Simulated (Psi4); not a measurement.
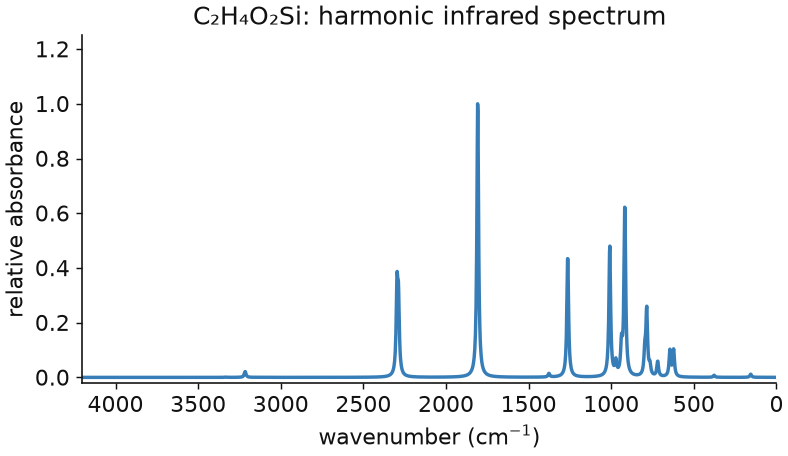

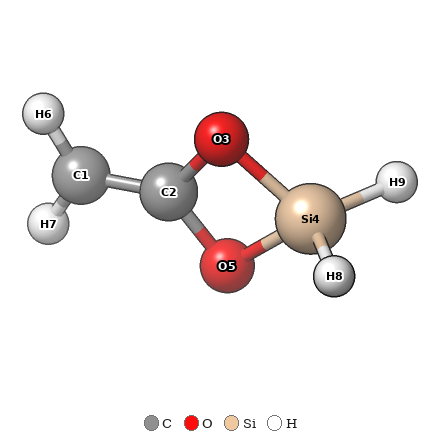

Infrared spectrum of C₂H₄O₂Si, SMILES C=C1O[SiH2]O1. Unscaled harmonic wavenumbers and double-harmonic intensities, PBE0/def2-SVP (dispersion D4) in Psi4, at a geometry relaxed at this level, isolated molecule. Lorentzian lines of 12 cm⁻¹ full width. Close modes add up in the curve.

Which lines are the most intense?

Answer. 1808.1 cm⁻¹ (436.5 km/mol), 917.7 cm⁻¹ (269.1 km/mol) and 1009.0 cm⁻¹ (206.1 km/mol).

Which is the highest mode?

Answer. 3332.4 cm⁻¹ (0.4 km/mol), a very weak line.

List the modes.

Answer.
```csv
cm⁻¹,km/mol
156.0,5.0
377.6,3.2
517.3,0.0
622.5,41.7
644.8,41.7
692.4,0.0
718.9,23.9
765.9,15.3
785.4,102.8
796.7,34.9
917.7,269.1
937.9,45.1
972.3,20.7
1009.0,206.1
1263.4,191.4
1377.1,5.6
1808.1,436.5
2287.8,107.5
2296.4,129.7
3215.5,9.3
3332.4,0.4
```

Known limits of this run: double-zeta basis.

Run time: the Psi4 run behind this (9 atoms in its input) took 6.8 min (wall time) on one thread of Intel Xeon Platinum 8375C (Ice Lake). The command was `psi4 job.in job.out -n 1`. The host was shared with other jobs, which can slow a run.
